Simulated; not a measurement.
For No³⁺ in [Rn] 5f13, the spin moment of the 5f shell is fixed at a series of values. Level of theory: scalar-relativistic Kohn-Sham, PBEsol, spin-polarised, spherical densities, finite nucleus. Computed with the in-house radial solver. Wanted, and plotted below: the energy and the exchange splitting.

The energy falls with the moment, to −0.150 eV at M = 1 μB, the largest moment run; with one electron or hole in the shell the exact energy would hardly depend on M, so most of the fall is the functional's fractional-spin error. A fit E = −I M²/4 gives an exchange integral I of about 0.60 eV, and the exchange splitting grows nearly in proportion to M, to 0.601 eV (0.60 eV per μB).

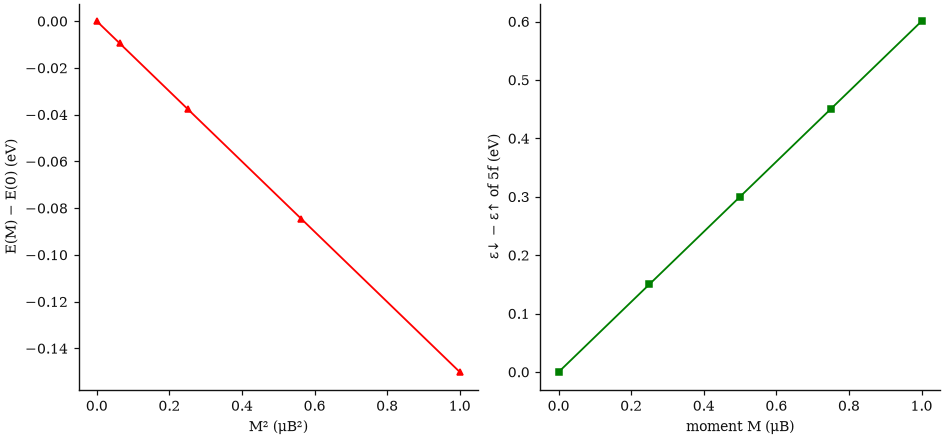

Run times: 5 timed runs behind this took 0.38 to 0.41 s of wall time each (median 0.4 s), on one thread (processor not recorded).
